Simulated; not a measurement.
# GeOs4: one candidate of a structure search

The task: take a trial cell of GeOs4 to zero force and stress.

Method: DFT PBE, scalar-relativistic, plane waves, PAW.

### 1 The starting structure

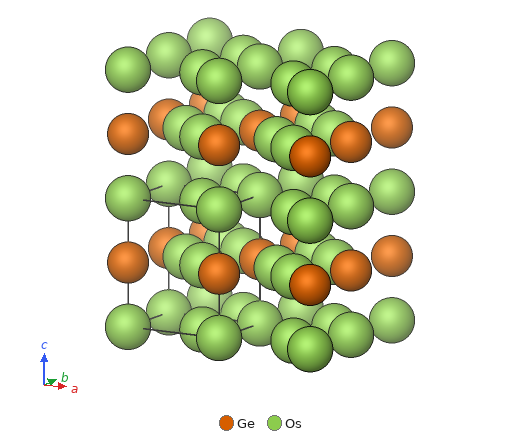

The starting structure, seen slightly off an axis (germanium orange, osmium green). 2×2×2 cells are drawn. Atoms on the faces are drawn again on the opposite ones.

As a file:

```
CELL_PARAMETERS angstrom
4.55650 0.00000 0.00000
-2.27825 3.94605 0.00000
0.00000 0.00000 4.36412
ATOMIC_POSITIONS crystal
Ge 0.00000 0.00000 0.50000
Os 0.66667 0.33333 0.50000
Os 0.33333 0.66667 0.50000
Os 0.66667 0.33333 0.00000
Os 0.00000 0.00000 0.00000
```

The cell is invented: random cell by space group and Wyckoff sites (P-6m2, No. 187). Its size is a rough estimate.

### 2 Probe: one point on a coarse mesh

The input, input.yaml:

```yaml
crystal:
  lattice:
    - [4.55650422, 0.0, 0.0]
    - [-2.27825211, 3.94604841, 0.0]
    - [0.0, 0.0, 4.36412257]
  atoms:
    - { symbol: Ge, position: [0.0, 0.0, 0.5] }
    - { symbol: Os, position: [0.66666667, 0.33333333, 0.5] }
    - { symbol: Os, position: [0.33333333, 0.66666667, 0.5] }
    - { symbol: Os, position: [0.66666667, 0.33333333, 0.0] }
    - { symbol: Os, position: [0.0, 0.0, 0.0] }
basis:
  ecutwfc: 420
kpoints:
  mp_grid: { grid: [6, 6, 4] }
hamiltonian:
  xc: pbe
scf:
  occupations: { method: gaussian, width: 0.1 }
  lower_state_search: "off"
output:
  forces: true
  stress: true
  eigenvalues: true
```

Run with:

```bash
dft run input.yaml --threads 1 --pin off --max-ram 2560MiB --backend cpu --events-out ev --progress --plain --runs-dir out
```

The log of the run (excerpt; [...] marks lines left out):

```text
[...]
SCF converged after 8 iterations
Free energy (F): -49823.856597 eV
[...]
E sigma→0 (E₀):  -49823.840901 eV
Entropy (-TS):   -0.031392 eV (-6.278 meV/atom)
Fermi energy:    20.844854 eV
[...]
--- Forces (eV/Å), atoms counted from 1 ---
  atom   1  Ge     0.00000000     0.00000000     0.00000000
  atom   2  Os    -0.00000000     0.00000000     0.00000000
  atom   3  Os     0.00000000    -0.00000000     0.00000000
  atom   4  Os     0.00000000    -0.00000000     0.00000000
  atom   5  Os    -0.00000000     0.00000000     0.00000000
[...]
--- Stress (GPa, compression-positive) ---
        4.853539       0.000000       0.000000
        0.000000       4.853539       0.000000
        0.000000       0.000000     101.267372
  P = ⅓ Tr σ = 36.9915 GPa (369.915 kbar)
--- Band table (eV; the first three rows and the last of 21) ---
[...]
```

It took 5.9 s on 1 thread of Arm Neoverse V2, shared host; peak memory 0.33 GiB.

Read-out: pressure 37.0 GPa, largest force 0.00 eV/Å, gap on this mesh none (metal). A cheap, loose relaxation comes first.

### 3 Rough relaxation on the coarse mesh

Changes to input.yaml since step 2:

```diff
@@ -24 +24,6 @@
   eigenvalues: true
+relax:
+  adjacent_minimum: "off"
+  f_tol: 0.04
+  max_steps: 70
+  cell: { stress_tol: 0.4 }
```

Run with:

```bash
dft run input.yaml --threads 1 --pin off --max-ram 2560MiB --backend cpu --events-out ev --progress --plain --runs-dir out
```

The log of the run:

```text
Warning: RAYON_NUM_THREADS=1 ignored (pool sized by the plan → 1); use --threads N
Engine: dft, aarch64-unknown-linux-gnu
Pseudopotentials: kind: paw
Pseudopotential: Ge, paw, valence charge 14, recommended cutoff 420 eV (normal), Ge.paw
Pseudopotential: Os, paw, valence charge 16, recommended cutoff 420 eV (normal), Os.paw
Functional definition: PBE
  parameter kappa = 0.804
  parameter beta = 0.06672455060314922
  exchange = pbe_x(kappa = kappa, mu = beta*pi^2/3)
  correlation = pbe_c(beta = beta)
Crystal: 5 atoms, lattice volume = 78.468 Å³
Basis set: ecut = 420 eV, 1545 PW (Γ), exchange–correlation on 64×64×60 points (8 copies of the dense FFT grid, shifted against one another)
Bands: 47, of which v1, the nominal top of the filled ones, is band 39 counted from 1 (38 counted from 0)
Symmetry: 12 space group operations
Space group: P-6m2 (ITA 187), of the structure as read, at distance tolerance 4.3e-5 Å
k-points: 21 of 144 (time reversal used)
Non-local potential: Ge, projectors of the file, l = 0: 2, l = 1: 2, l = 2: 3, l = 3: 1
Non-local potential: Os, projectors of the file, l = 0: 3, l = 1: 2, l = 2: 2, l = 3: 1
PAW form: soft (Blöchl's): semilocal exchange-correlation on the pseudo side does not see the compensation charge
PAW one-centre angular grid: Ge, 590 points (default); XC on 64 Gauss nodes
PAW one-centre angular grid: Os, 590 points (default); XC on 64 Gauss nodes
Initial density: superposition of atomic densities (neutral atoms: chi_scale 0, normalization atom), corrected by the library's trained network
Initial wavefunctions: pseudopotential atomic-orbital guess
Functional: x = pbe(κ = 0.804, μ = 0.2195149727645171), c = pbe(β = 0.06672455060314922)
SCF iter   1: F=—  HF=-49823.878242 eV  |F-HF|=—  |Δ(HF+E_count)|=         —  Δρ=1.33e-2  dr2=2.63e-1  ethr=1.77e-3  ⟨swp⟩=5.8  Hψ=3429  notcnv=0
preconditioner: auto → Kerker (q_TF=auto, 2.726 Å⁻¹)  [metal: Δε(μ)=0.014 eV  Ē_g=10.802 eV  σ=0.100 eV  W_gap=0.08  n_scr=20 (ndim 8)  ℏωp=28.4 eV  f_vac=0.000  D(μ)=6.35/eV (n_scr^D=70)]
SCF iter   2: F=—  HF=-49823.862989 eV  |F-HF|=—  |Δ(HF+E_count)|=   1.53e-2  Δρ=7.04e-3  dr2=7.56e-2  ethr=3.37e-4  ⟨swp⟩=1.0  Hψ=1155  notcnv=0
SCF iter   3: F=—  HF=-49823.856870 eV  |F-HF|=—  |Δ(HF+E_count)|=   6.12e-3  Δρ=1.06e-3  dr2=1.57e-3  ethr=9.69e-5  ⟨swp⟩=1.1  Hψ=970  notcnv=0
SCF iter   4: F=—  HF=-49823.856689 eV  |F-HF|=—  |Δ(HF+E_count)|=   1.81e-4  Δρ=3.52e-4  dr2=1.19e-4  ethr=2.02e-6  ⟨swp⟩=2.0  Hψ=1399  notcnv=0
SCF iter   5: F=—  HF=-49823.856619 eV  |F-HF|=—  |Δ(HF+E_count)|=   6.99e-5  Δρ=1.53e-4  dr2=2.16e-5  ethr=1.53e-7  ⟨swp⟩=2.0  Hψ=1420  notcnv=0
SCF iter   6: F=—  HF=-49823.856597 eV  |F-HF|=—  |Δ(HF+E_count)|=   2.23e-5  Δρ=4.77e-5  dr2=2.84e-6  ethr=2.77e-8  ⟨swp⟩=2.0  Hψ=1331  notcnv=0
SCF iter   7: F=—  HF=-49823.856597 eV  |F-HF|=—  |Δ(HF+E_count)|=   1.44e-8  Δρ=1.40e-5  dr2=3.49e-7  ethr=3.64e-9  ⟨swp⟩=2.0  Hψ=1187  notcnv=0
SCF iter   8: F=-49823.856597 eV  HF=-49823.856597 eV  |F-HF|=1.11e-8  |Δ(HF+E_count)|=   5.56e-9  Δρ=4.24e-6  dr2=2.41e-8  ethr=1.28e-10  ⟨swp⟩=7.9  Hψ=3410  notcnv=0
SCF 1 converged in 8 iterations: F = -49823.856597 eV  dr2 = 2.41e-8
relax step   1: F+E_penalty+E_count = -49823.85659650 eV  Δ(F+E_penalty+E_count) = +0.000e0 eV  max|allowed force component| = 1.289e-16 eV/Å  Δτ_max = 0.0000 Å  P = +36.991 GPa  Ω = 78.468 Å³  (8 SCF iters, dr2 threshold 1.00e-7 eV, accepted)
Crystal: 5 atoms, lattice volume = 82.782 Å³
Basis set: ecut = 420 eV, 1653 PW (Γ), exchange–correlation on 64×64×60 points (8 copies of the dense FFT grid, shifted against one another)
Initial density: handed on by an earlier stage of this run
Initial wavefunctions: those handed on with the density
iter 1 solved again at ethr=2.64e-4 eV; its pass at ethr=3.10e-3 eV (dr2=2.06e-1 eV) is discarded
SCF iter   1: F=—  HF=-49825.590460 eV  |F-HF|=—  |Δ(HF+E_count)|=         —  Δρ=1.14e-2  dr2=2.15e-1  ethr=2.64e-4  ⟨swp⟩=1.0  Hψ=4163  notcnv=0
preconditioner: auto → Kerker (q_TF=auto, 2.701 Å⁻¹)  [metal: Δε(μ)=0.013 eV  Ē_g=10.337 eV  σ=0.100 eV  W_gap=0.08  n_scr=20 (ndim 8)  ℏωp=27.7 eV  f_vac=0.002  D(μ)=8.71/eV (n_scr^D=108)]
SCF iter   2: F=—  HF=-49825.572676 eV  |F-HF|=—  |Δ(HF+E_count)|=   1.78e-2  Δρ=6.15e-3  dr2=6.33e-2  ethr=2.64e-4  ⟨swp⟩=1.0  Hψ=987  notcnv=0
SCF iter   3: F=—  HF=-49825.562873 eV  |F-HF|=—  |Δ(HF+E_count)|=   9.80e-3  Δρ=1.11e-3  dr2=1.67e-3  ethr=8.12e-5  ⟨swp⟩=1.2  Hψ=992  notcnv=0
SCF iter   4: F=—  HF=-49825.562692 eV  |F-HF|=—  |Δ(HF+E_count)|=   1.81e-4  Δρ=3.93e-4  dr2=1.39e-4  ethr=2.14e-6  ⟨swp⟩=2.0  Hψ=1417  notcnv=0
SCF iter   5: F=—  HF=-49825.562652 eV  |F-HF|=—  |Δ(HF+E_count)|=   3.96e-5  Δρ=1.69e-4  dr2=3.11e-5  ethr=1.78e-7  ⟨swp⟩=2.0  Hψ=1352  notcnv=0
SCF iter   6: F=—  HF=-49825.562649 eV  |F-HF|=—  |Δ(HF+E_count)|=   3.77e-6  Δρ=6.12e-5  dr2=6.41e-6  ethr=3.98e-8  ⟨swp⟩=2.0  Hψ=1220  notcnv=0
SCF iter   7: F=—  HF=-49825.562648 eV  |F-HF|=—  |Δ(HF+E_count)|=   2.79e-7  Δρ=1.88e-5  dr2=7.10e-7  ethr=8.22e-9  ⟨swp⟩=2.0  Hψ=1235  notcnv=0
SCF iter   8: F=-49825.562648 eV  HF=-49825.562648 eV  |F-HF|=5.02e-9  |Δ(HF+E_count)|=   3.57e-9  Δρ=3.77e-6  dr2=1.62e-8  ethr=6.41e-10  ⟨swp⟩=4.1  Hψ=3060  notcnv=0
SCF 2 converged in 8 iterations: F = -49825.562648 eV  dr2 = 1.62e-8
relax step   2: F+E_penalty+E_count = -49825.56264840 eV  Δ(F+E_penalty+E_count) = -1.706e0 eV  max|allowed force component| = 1.316e-16 eV/Å  Δτ_max = 0.0000 Å  P = +13.945 GPa  Ω = 82.782 Å³  energy of the carried Pulay correction = -1.818e-3 eV  (8 SCF iters, dr2 threshold 5.00e-7 eV, accepted)
Crystal: 5 atoms, lattice volume = 84.384 Å³
Basis set: ecut = 420 eV, 1629 PW (Γ), exchange–correlation on 64×64×60 points (8 copies of the dense FFT grid, shifted against one another)
iter 1 solved again at ethr=1.86e-4 eV; its pass at ethr=3.10e-3 eV (dr2=1.45e-1 eV) is discarded
SCF iter   1: F=—  HF=-49826.269546 eV  |F-HF|=—  |Δ(HF+E_count)|=         —  Δρ=9.66e-3  dr2=1.53e-1  ethr=1.86e-4  ⟨swp⟩=1.3  Hψ=4228  notcnv=0
preconditioner: auto → Kerker (q_TF=auto, 2.693 Å⁻¹)  [metal: Δε(μ)=0.007 eV  Ē_g=10.169 eV  σ=0.100 eV  W_gap=0.04  n_scr=22 (ndim 8)  ℏωp=27.4 eV  f_vac=0.002  D(μ)=8.91/eV (n_scr^D=120)]
SCF iter   2: F=—  HF=-49826.254769 eV  |F-HF|=—  |Δ(HF+E_count)|=   1.48e-2  Δρ=5.35e-3  dr2=5.10e-2  ethr=1.86e-4  ⟨swp⟩=1.0  Hψ=987  notcnv=0
SCF iter   3: F=—  HF=-49826.245883 eV  |F-HF|=—  |Δ(HF+E_count)|=   8.89e-3  Δρ=9.87e-4  dr2=1.69e-3  ethr=6.54e-5  ⟨swp⟩=1.3  Hψ=1012  notcnv=0
SCF iter   4: F=—  HF=-49826.245775 eV  |F-HF|=—  |Δ(HF+E_count)|=   1.08e-4  Δρ=2.63e-4  dr2=7.90e-5  ethr=2.16e-6  ⟨swp⟩=2.0  Hψ=1375  notcnv=0
SCF iter   5: F=—  HF=-49826.245906 eV  |F-HF|=—  |Δ(HF+E_count)|=   1.30e-4  Δρ=1.16e-4  dr2=1.34e-5  ethr=1.01e-7  ⟨swp⟩=2.0  Hψ=1423  notcnv=0
SCF iter   6: F=—  HF=-49826.245898 eV  |F-HF|=—  |Δ(HF+E_count)|=   7.60e-6  Δρ=4.39e-5  dr2=3.87e-6  ethr=1.71e-8  ⟨swp⟩=2.0  Hψ=1135  notcnv=0
SCF iter   7: F=-49826.245897 eV  HF=-49826.245898 eV  |F-HF|=1.51e-7  |Δ(HF+E_count)|=   6.32e-7  Δρ=8.94e-6  dr2=1.86e-7  ethr=6.41e-10  ⟨swp⟩=3.1  Hψ=3392  notcnv=0
SCF 3 converged in 7 iterations: F = -49826.245897 eV  dr2 = 1.86e-7
relax step   3: F+E_penalty+E_count = -49826.24589740 eV  Δ(F+E_penalty+E_count) = -6.832e-1 eV  max|allowed force component| = 1.036e-16 eV/Å  Δτ_max = 0.0000 Å  P = +5.889 GPa  Ω = 84.384 Å³  energy of the carried Pulay correction = -2.370e-3 eV  (7 SCF iters, dr2 threshold 5.00e-7 eV, accepted)
[... 12 lines left out ...]
relax step   4: F+E_penalty+E_count = -49826.50700816 eV  Δ(F+E_penalty+E_count) = -2.611e-1 eV  max|allowed force component| = 7.818e-17 eV/Å  Δτ_max = 0.0000 Å  P = -1.206 GPa  Ω = 86.735 Å³  energy of the carried Pulay correction = -3.201e-3 eV  (7 SCF iters, dr2 threshold 5.00e-7 eV, accepted)
[... 10 lines left out ...]
relax step   5: F+E_penalty+E_count = -49826.51965619 eV  Δ(F+E_penalty+E_count) = -1.265e-2 eV  max|allowed force component| = 1.207e-16 eV/Å  Δτ_max = 0.0000 Å  P = -0.215 GPa  Ω = 86.440 Å³  energy of the carried Pulay correction = -3.044e-3 eV  (6 SCF iters, dr2 threshold 5.00e-7 eV, accepted)
[... 12 lines left out ...]
relax step   6: F+E_penalty+E_count = -49826.52031640 eV  Δ(F+E_penalty+E_count) = -6.602e-4 eV  max|allowed force component| = 1.499e-16 eV/Å  Δτ_max = 0.0000 Å  P = +0.044 GPa  Ω = 86.374 Å³  energy of the carried Pulay correction = -3.006e-3 eV  (6 SCF iters, dr2 threshold 5.00e-7 eV, accepted)
[... 11 lines left out ...]
relax step   7: F+E_penalty+E_count = -49826.54915362 eV  Δ(F+E_penalty+E_count) = -2.884e-2 eV  max|allowed force component| = 9.992e-17 eV/Å  Δτ_max = 0.0000 Å  P = +0.706 GPa  Ω = 86.374 Å³  stress off target by 1.73e0 GPa  SCF on the basis re-selected at this cell (its energy is not comparable with the rows above)  (6 SCF iters)
[... 13 lines left out ...]
relax step   8: F+E_penalty+E_count = -49826.55191104 eV  Δ(F+E_penalty+E_count) = -2.757e-3 eV  max|allowed force component| = 4.672e-17 eV/Å  Δτ_max = 0.0000 Å  P = +0.056 GPa  Ω = 86.714 Å³  energy of the carried Pulay correction = -1.241e-4 eV  (6 SCF iters, dr2 threshold 5.00e-7 eV, accepted)
iter 1 solved again at ethr=1.91e-7 eV; its pass at ethr=3.10e-3 eV (dr2=1.49e-4 eV) is discarded
SCF iter   1: F=—  HF=-49826.552006 eV  |F-HF|=—  |Δ(HF+E_count)|=         —  Δρ=1.19e-4  dr2=2.93e-7  ethr=1.91e-7  ⟨swp⟩=3.4  Hψ=5560  notcnv=0
preconditioner: auto → Kerker (q_TF=auto, 2.681 Å⁻¹)  [metal: Δε(μ)=0.053 eV  Ē_g=10.018 eV  σ=0.100 eV  W_gap=0.29  n_scr=22 (ndim 8)  ℏωp=27.0 eV  f_vac=0.003  D(μ)=6.69/eV (n_scr^D=72)]
SCF iter   2: F=—  HF=-49826.551995 eV  |F-HF|=—  |Δ(HF+E_count)|=   1.07e-5  Δρ=6.07e-5  dr2=8.96e-8  ethr=3.75e-10  ⟨swp⟩=2.3  Hψ=1741  notcnv=0
SCF iter   3: F=—  HF=-49826.552010 eV  |F-HF|=—  |Δ(HF+E_count)|=   1.46e-5  Δρ=1.80e-6  dr2=6.06e-9  ethr=1.15e-10  ⟨swp⟩=1.0  Hψ=987  notcnv=0
iter 4 did not close the SCF: its close was put off for the readings that it lacked (scf_convergence_deferred on its scf_iter line)
SCF iter   4: F=-49826.552010 eV  HF=-49826.552010 eV  |F-HF|=3.42e-10  |Δ(HF+E_count)|=  2.40e-10  Δρ=1.11e-6  dr2=1.97e-9  ethr=7.77e-12  ⟨swp⟩=2.0  Hψ=1230  notcnv=0
iter 5 did not close the SCF: its close was put off for the readings that it lacked (scf_convergence_deferred on its scf_iter line)
SCF iter   5: F=-49826.552010 eV  HF=-49826.552010 eV  |F-HF|=2.26e-10  |Δ(HF+E_count)|=  3.86e-10  Δρ=5.37e-7  dr2=4.47e-10  ethr=2.52e-12  ⟨swp⟩=2.0  Hψ=1425  notcnv=0
SCF iter   6: F=-49826.552010 eV  HF=-49826.552010 eV  |F-HF|=1.46e-11  |Δ(HF+E_count)|=  2.91e-11  Δρ=2.21e-7  dr2=5.44e-11  ethr=1.00e-12  ⟨swp⟩=2.0  Hψ=2555  notcnv=0
SCF 9 converged in 6 iterations: F = -49826.552010 eV  dr2 = 5.44e-11
relax step   9: F+E_penalty+E_count = -49826.55201004 eV  Δ(F+E_penalty+E_count) = -9.901e-5 eV  max|allowed force component| = 4.441e-17 eV/Å  Δτ_max = 0.0000 Å  P = +0.053 GPa  Ω = 86.714 Å³  stress off target by 2.35e-1 GPa  SCF on the basis re-selected at this cell (its energy is not comparable with the rows above)  (6 SCF iters)
basis re-selected at this cell: Δ(F+E_penalty+E_count) = -9.901e-5 eV, ΔP = -0.003 GPa vs the last step (what re-selecting the basis moved, of the pressure what is left beyond the Pulay correction that the steps carried, after the strain that the cell walked since its last selection, with what the two solves' SCF thresholds leave and, on support functions, any second-order correction that the steps lacked; it is no measure of the basis error at this ecutwfc). This SCF's stress stands 2.35e-1 GPa from its target on what of the cell is left free (relax.cell.stress_tol is 4.00e-1 GPa) and its largest allowed force component is 4.44e-17 eV/Å (relax.f_tol is 4.00e-2 eV/Å): within both
SCF converged after 6 iterations
Free energy (F): -49826.552010 eV
Harris-Foulkes:  -49826.552010 eV  (|F-HF|=1.46e-11)
Internal energy: -49826.518577 eV  (E = F + TS)
E sigma→0 (E₀):  -49826.535293 eV
Entropy (-TS):   -0.033433 eV (-6.687 meV/atom)
Fermi energy:    18.454721 eV
--- Per-component energies (eV) ---
  E_band       = -722.713551
  E_kinetic    = 2362.750025
  E_local      = -6877.710607  (includes V_loc(G=0)·N_el)
  E_nonlocal   = 414.755011
  E_hartree    = 2863.601699
  E_xc         = -1138.144892
  E_vxc        = -1194.986084  (∫ρ·V_xc dr)
  E_paw        = -38069.443792  (= ΣΔE_a)
  E_vpaw       = -1154.725353  (= ΣTr[D̂ρ^β])
  E_aug_tail   = 0.000017  (compensation charges beyond the density's cutoff)
  E_ewald      = -9382.326038
  E_smearing   = -0.033433  (= −TS)
  E_closure    = -0.000000  (closes the sum)
  Σ components = -49826.552010   (vs F -49826.552010, Δ=0.00e0)
--- Forces (eV/Å), atoms counted from 1 ---
  atom   1  Ge     0.00000000     0.00000000     0.00000000
  atom   2  Os     0.00000000     0.00000000     0.00000000
  atom   3  Os    -0.00000000     0.00000000     0.00000000
  atom   4  Os    -0.00000000     0.00000000     0.00000000
  atom   5  Os     0.00000000     0.00000000     0.00000000
  max |Σ_I F_I| component: 5.55e-17 eV/Å
--- Stress (GPa, compression-positive) ---
       -0.037928      -0.000000       0.000000
       -0.000000      -0.037928       0.000000
        0.000000       0.000000       0.234676
  P = ⅓ Tr σ = 0.0529 GPa (0.529 kbar)
--- Band table (eV; the first three rows and the last of 21) ---
  k-point 0: bands = ["-67.9535", "-67.8217", "-67.4949", "-67.4040", "-27.9204", "-27.6180", "-27.6180", "-27.4125", "-27.4125", "-26.8927", "-26.8927", "-26.8772", "-26.7963", "-26.7351", "-26.7346", "-26.7346", "-6.2870", "-6.2406", "-6.2406", "-6.2213", "-6.2213", "6.5659", "12.0070", "13.1347", "13.1347", "13.2301", "13.7848", "13.7848", "15.5868", "15.6016", "15.6016", "15.9593", "15.9593", "16.1409", "16.3537", "16.3537", "16.7255", "16.7255", "18.4710", "18.7264", "18.7264", "19.3687", "19.3687", "21.2053", "23.8726", "23.9002", "23.9002"]
  k-point 1: bands = ["-67.9474", "-67.8279", "-67.4949", "-67.4040", "-27.7734", "-27.6123", "-27.6123", "-27.4174", "-27.4174", "-27.0232", "-26.8933", "-26.8933", "-26.7934", "-26.7554", "-26.7351", "-26.7351", "-6.2780", "-6.2406", "-6.2406", "-6.2205", "-6.2205", "6.8277", "11.9283", "12.9267", "12.9267", "13.6966", "14.2529", "14.2529", "14.5159", "15.4142", "15.4142", "16.0253", "16.0253", "16.3590", "16.3590", "16.7684", "17.0660", "17.0660", "18.4995", "18.4995", "18.6006", "18.6523", "18.6523", "20.1713", "23.2396", "24.5231", "24.5231"]
  k-point 2: bands = ["-67.9405", "-67.8348", "-67.4949", "-67.4040", "-27.6064", "-27.6064", "-27.4562", "-27.4226", "-27.4226", "-27.3498", "-26.8939", "-26.8939", "-26.7880", "-26.7677", "-26.7355", "-26.7355", "-6.2689", "-6.2406", "-6.2406", "-6.2196", "-6.2196", "7.1456", "11.4370", "12.7966", "12.7966", "14.1416", "14.7143", "14.7143", "15.2318", "15.4200", "15.4200", "15.9609", "15.9609", "16.4462", "16.4462", "16.6003", "17.0926", "17.0926", "17.8445", "18.1780", "18.1780", "18.2424", "18.2424", "18.7139", "24.9872", "24.9872", "25.1407"]
  k-point 20: bands = ["-67.9351", "-67.8294", "-67.5006", "-67.4097", "-27.6779", "-27.4858", "-27.4482", "-27.4285", "-27.3410", "-27.2374", "-27.0779", "-26.9269", "-26.8192", "-26.7964", "-26.7766", "-26.6681", "-6.2614", "-6.2557", "-6.2557", "-6.2195", "-6.2195", "8.5502", "12.1502", "12.3310", "12.5784", "13.8806", "14.1577", "14.6792", "14.7036", "15.0674", "15.0969", "15.2129", "15.5105", "16.0632", "16.2026", "16.4302", "16.9373", "17.2380", "18.2295", "18.3620", "18.8350", "19.0897", "19.7228", "19.8091", "20.0454", "20.3985", "20.9918"]
--- Relaxed structure (7 steps of the walk, 7 accepted, 2 SCFs on fresh bases) ---
  F+E_penalty+E_count = -49826.55201004 eV   max|allowed force component| = 4.441e-17 eV/Å   (the final SCF, on the basis selected at the relaxed cell)
  cell:  # Å, volume = 86.7143 Å³
    - [4.450431952835727, 3.416310248704524e-34, 0.0]
    - [-2.2252159764178634, 3.8541871289697283, 0.0]
    - [0.0, 0.0, 5.055400036022949]
  atoms:
    - { symbol: Ge, position: [-4.218847481995066e-17, 3.7007434223103596e-17, 0.49999999999999994] }
    - { symbol: Os, position: [0.6666666666666666, 0.3333333333333334, 0.49999999999999994] }
    - { symbol: Os, position: [0.3333333333333333, 0.6666666666666667, 0.49999999999999994] }
    - { symbol: Os, position: [0.6666666666666666, 0.3333333333333334, 0.0] }
    - { symbol: Os, position: [-4.218847481995066e-17, 3.7007434223103596e-17, 0.0] }
```

It took 62 s on 1 thread of Arm Neoverse V2, shared host; peak memory 0.36 GiB.

Relaxation path:

| step | E - E(step 1) (eV/cell) | largest force component (eV/Å) | pressure (GPa) | volume (Å³) |
| --- | --- | --- | --- | --- |
| 1 | 0.0000 | 0.0000 | 36.99 | 78.47 |
| 2 | -1.7061 | 0.0000 | 13.94 | 82.78 |
| 3 | -2.3893 | 0.0000 | 5.89 | 84.38 |
| 4 | -2.6504 | 0.0000 | -1.21 | 86.73 |
| 5 | -2.6631 | 0.0000 | -0.21 | 86.44 |
| 6 | -2.6637 | 0.0000 | 0.04 | 86.37 |
| 7 | -2.6926 | 0.0000 | 0.71 | 86.37 |
| 8 | -2.6953 | 0.0000 | 0.06 | 86.71 |
| 9 | -2.6954 | 0.0000 | 0.05 | 86.71 |

Step 1 is the start. Steps 7, 9 each repeat the geometry before them on a plane-wave basis chosen anew, so the energy can jump there without any move.

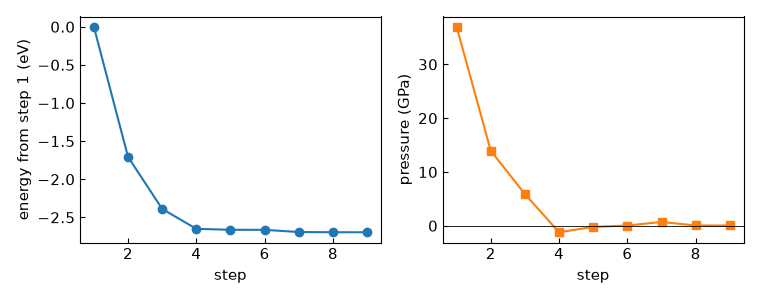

Energy and pressure along the relaxation.

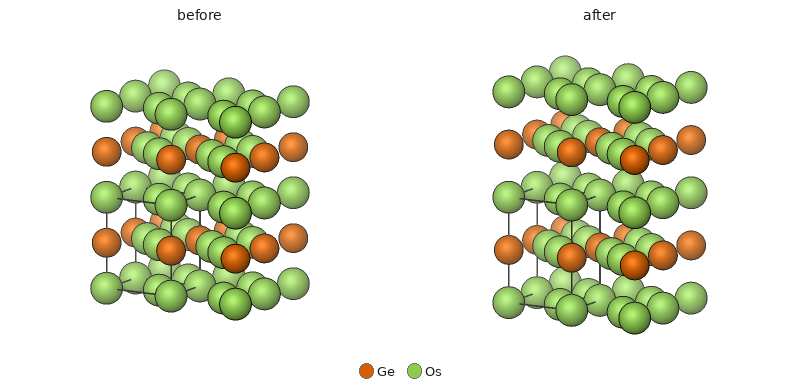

Before and after, at one scale.

|  | before | after | change |
| --- | --- | --- | --- |
| a (Å) | 4.557 | 4.450 | -2.3 % |
| b (Å) | 4.557 | 4.450 | -2.3 % |
| c (Å) | 4.364 | 5.055 | +15.8 % |
| volume (Å³/atom) | 15.69 | 17.34 | +10.5 % |
| shortest distance (Å) | 2.182 | 2.528 | +15.8 % |
| space group (0.01 Å) | P-6m2 | P-6m2 | same |

Forces and stress were held to the start's 12 operations: a distortion of lower symmetry was not tested.

(Continued in part 2 of 4.)
